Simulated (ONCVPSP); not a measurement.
```yaml
element: Fr
generator: ONCVPSP 4.0.1
type: optimised norm-conserving Vanderbilt (ONCV)
functional: PW91
relativity: scalar-relativistic
frozen_core: [Xe] 4f14 5d10
valence_charge: 9
reference_configuration: 6s2 6p6 7s0.5 7p0.5
partial_waves: 6s+7s: rc 2.30 bohr, ncon 3, nbas 7, qcut 4.1 1/bohr, 2 projectors; 6p+7p: rc 3.70 bohr, ncon 4, nbas 7, qcut 3 1/bohr, 2 projectors; d scattering state at 0.07 Ha: rc 3.05 bohr, ncon 4, nbas 8, qcut 3 1/bohr, 2 projectors, debl 3.9 Ha
local_potential: polynomial inside 2.00 bohr (lpopt 5, dvloc0 -1 Ha)
core_correction: Teter function, fcfact 5, rcfact 1.7
```

In the d channel the program set the typed energies aside and used 0.050, 3.950 Ha.

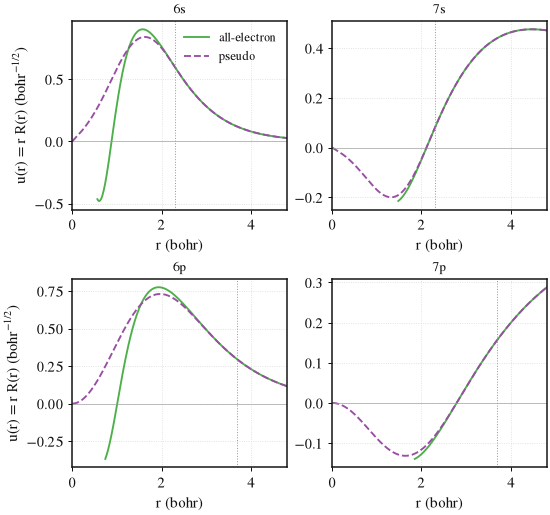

All-electron valence functions (solid) with their pseudo partners (dashed). Dotted lines mark the matching radii. The all-electron curves start outside the innermost oscillations, which aren't drawn.

Pseudo-waves: 6s has no node; 7s has a node at about 2.1 bohr; 6p has no node; 7p has a node at about 2.8 bohr. A node in 7s and 7p is expected, since a lower shell of the same l is also in the valence and the two must stay orthogonal.

* Cutoffs needed: 6.8 Ha and 9.6 Ha (the cutoffs at which the residual kinetic energy of the hardest occupied pseudo-wave falls to 1 and 0.1 mHa per electron)
* Ghost test: no bound ghost flagged; GHOST(+) flagged for s at 40.9 eV, d at 147.2 eV
* Largest excitation error: -6.1 meV (all-electron minus pseudo) for 6s2 6p6 7s0 7p0, out of 4 test configurations
* rms error of d²Exc/dni dnj: 3.62 mHa without and 2.52 mHa with the model core

Timing: the ONCVPSP run behind this needed 7.4 s of wall time on one thread (processor not recorded).
